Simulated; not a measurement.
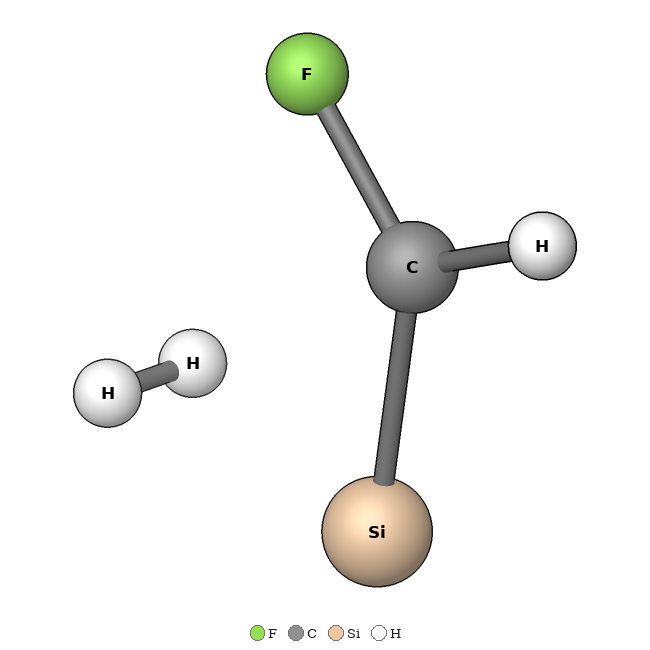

The computed structure is the end point of a PBE0-D4/def2-TZVP optimisation. No frequency run is at hand to confirm it as a minimum. Properties computed with RKS PBE0-D4/def2-TZVPP.

Estimate the HOMO energy (Kohn–Sham orbital).

−6.37 eV.

Give the HOMO–LUMO gap at this level.

4.82 eV.

The PBE0-D4/def2-TZVPP run behind this (6 atoms in its input) took 1.2 s on 2 threads of Arm Neoverse V2. The host was shared with other jobs. The program was a development build.
